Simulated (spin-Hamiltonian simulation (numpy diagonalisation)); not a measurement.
# Magnetic moment of Ni²⁺ against temperature and field

Computed from a spin Hamiltonian for Ni²⁺ in a powder, as isolated centres without exchange between them. Spin S = 1; g = 2.2178; D = 56500 MHz. χ is taken as moment over field at 0.5 T.

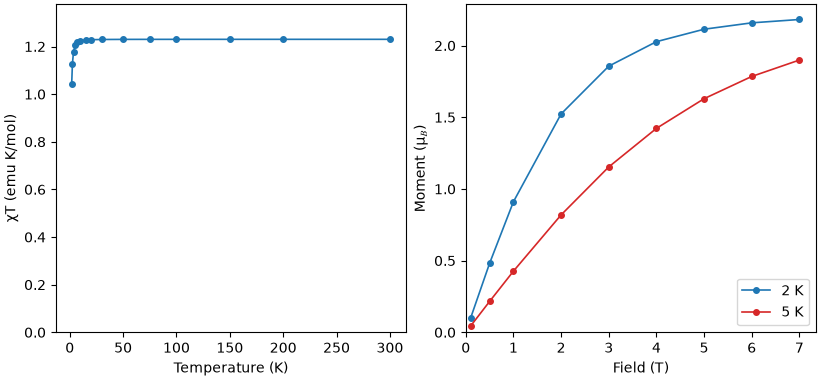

At 300 K χT is 1.230 emu K/mol, an effective moment of 3.14 μ_B. Free spins with S = 1 and these g values give the same: N_A μ_B² g² S(S + 1)/3k_B = 1.230. On cooling to 1.8 K it falls by 15 %. Saturation in the field of 0.5 T would account for 2.8 %; the rest comes from the zero-field splitting, which leaves mainly its lowest levels filled. At 2 K and 7 T the moment is 2.18 μ_B, close to the saturation value g S = 2.22 μ_B.
